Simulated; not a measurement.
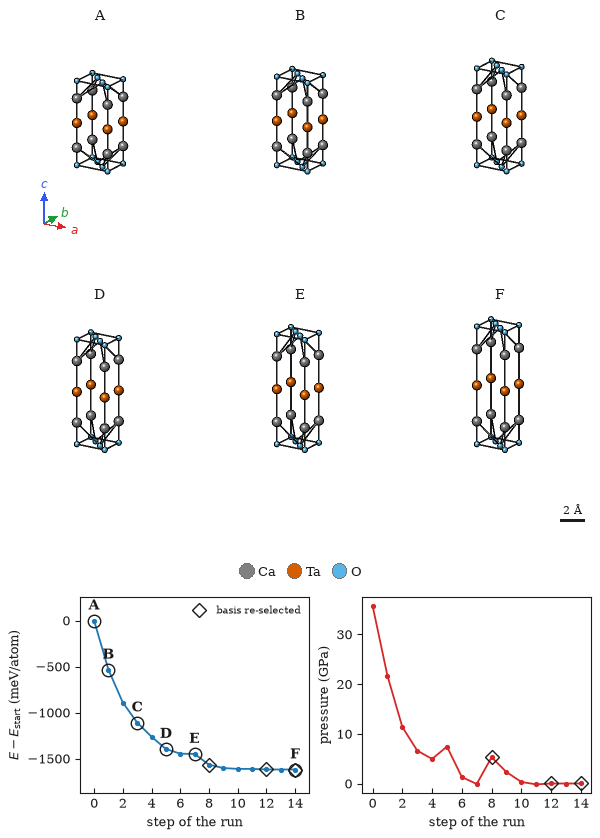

Frames of a relaxation of solid Ca2TaO3 (a generated structure, set up in P6/mmm) (coarse preliminary run), marked on the history of the run. The picture is a ball-and-stick view of the cell of the calculation, seen slightly off an axis.

These are results of DFT PBE, scalar-relativistic, plane waves, PAW, not measurements.

Input
```yaml
crystal:
  lattice:
    - [4.02028948, 0.0, 0.0]
    - [-2.01014474, 3.48167282, 0.0]
    - [0.0, 0.0, 7.32573121]
  atoms:
    - { symbol: Ca, position: [0.0, 0.0, 0.20776215] }
    - { symbol: Ca, position: [0.0, 0.0, 0.79223785] }
    - { symbol: Ta, position: [0.0, 0.0, 0.5], spin: 1.0 }
    - { symbol: O, position: [0.0, 0.0, 0.0] }
    - { symbol: O, position: [0.33333333, 0.66666667, 0.0] }
    - { symbol: O, position: [0.66666667, 0.33333333, 0.0] }
basis:
  ecutwfc: 420
kpoints:
  mp_grid: { grid: [6, 6, 4] }
hamiltonian:
  xc: pbe
scf:
  occupations: { method: gaussian, width: 0.1 }
  lower_state_search: "off"
output:
  forces: true
  stress: true
  eigenvalues: true
  populations: true
magnetization:
  spin_polarized: true
relax:
  adjacent_minimum: "off"
  f_tol: 0.04
  max_steps: 70
  cell: { stress_tol: 0.4 }
```

Run as
```bash
dft run input.yaml --threads 1 --pin off --max-ram 2560MiB --backend cpu --events-out ev --progress --plain --runs-dir out
```

**What happens along the run?**

The largest moves relative to the cell, 0.15 Å, are those of Ca1 and Ca2. Ca1 goes along −c. O and Ta stay in place. The volume changes by +16.0 %, with a = b 4.020 → 3.665 Å (−8.8 %), c 7.326 → 10.221 Å (+39.5 %). Among the contacts that change: Ca1–Ta3 2.141 → 3.134 Å, Ca1–Ca2 3.044 → 3.954 Å, Ca1–O4 1.522 → 1.977 Å, Ca1–O5 2.776 → 2.896 Å. Among the angles between lasting bonds that change: Ca1–O5–Ca2 66.5° → 86.1°, Ca1–O5–Ca1 92.8° → 78.5°, Ca1–O5–Ca2 130.6° → 137.1°. The space group stays P6/mmm (No. 191). The energy falls by 1617 meV per atom in 11 accepted moves (14 points after the start). The largest force component goes from 8.6 to 0.011 eV/Å. Pressure: 35.79 GPa at the start and 0.03 GPa at the end. At 3 points the geometry stayed and the basis and grid were re-selected for the new cell (energy shift of 117 meV per atom at most each time). The program noted that the starting moments weren't kept. The run may lie on a higher electronic state than the lowest, so the end point isn't shown to be the ground-state structure. Cost: 4.4 min on 1 thread of Intel(R) Xeon(R) Processor @ 2.70GHz, with other jobs on the host, peak memory 0.66 GiB. Energy changes below include the shifts from bases selected anew. From step 0 to 1: volume +4.0 %, energy −533 meV per atom. From step 1 to 3: Ca atoms move most (0.05 Å), volume +3.2 %, energy −574 meV per atom. From step 3 to 5: Ca atoms move most (0.08 Å), volume −5.1 %, energy −287 meV per atom. From step 5 to 7: Ca atoms move most (0.04 Å), volume +5.5 %, energy −53.8 meV per atom. From step 7 to 14: Ca atoms move most (0.08 Å), volume +7.9 %, energy −169 meV per atom.

| step | E − E(0), meV/atom | largest force component, eV/Å | pressure, GPa | volume, Å³/atom | note |
| --- | --- | --- | --- | --- | --- |
| 0 | 0.00 | 8.5998 | 35.79 | 17.090 |  |
| 1 | -533.47 | 5.0120 | 21.71 | 17.766 |  |
| 2 | -889.76 | 1.7410 | 11.41 | 18.247 |  |
| 3 | -1107.63 | 0.0236 | 6.65 | 18.333 |  |
| 4 | -1261.46 | 0.5905 | 4.97 | 18.394 |  |
| 5 | -1394.25 | 0.3796 | 7.46 | 17.406 |  |
| 6 | -1445.77 | 0.1517 | 1.34 | 18.130 |  |
| 7 | -1448.07 | 0.0309 | -0.07 | 18.362 |  |
| 8 | -1565.12 | 0.2411 | 5.31 | 18.362 | same geometry, new basis |
| 9 | -1601.41 | 0.0889 | 2.33 | 19.036 |  |
| 10 | -1610.70 | 0.1404 | 0.35 | 19.683 |  |
| 11 | -1610.85 | 0.0183 | -0.15 | 19.827 |  |
| 12 | -1617.23 | 0.0198 | 0.04 | 19.827 | same geometry, new basis |
| 13 | -1617.37 | 0.0113 | 0.03 | 19.821 |  |
| 14 | -1617.40 | 0.0114 | 0.03 | 19.821 | same geometry, new basis |
